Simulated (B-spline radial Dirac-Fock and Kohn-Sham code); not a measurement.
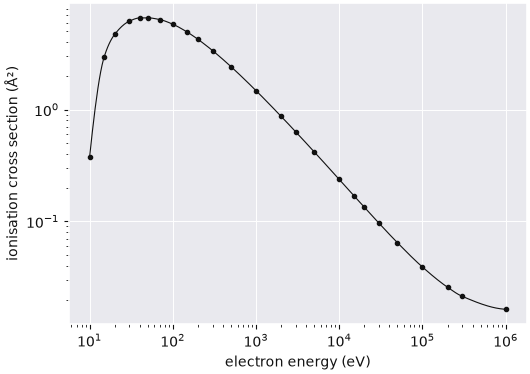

Figure. Electron-impact ionisation cross section, summed over subshells, against electron energy. Species: atomic At, configuration [Xe] 4f14 5d10 6s2 6p5. Level of theory: the relativistic binary-encounter-Bethe model (direct ionisation alone), good to a few tens of per cent; calculated with a B-spline radial code.

What can be read from it?

The threshold is 9.32 eV. The cross section peaks at 6.6 Å² near 50 eV, about 5.4 times the threshold, and falls to 0.016 Å² at 1.0 MeV.
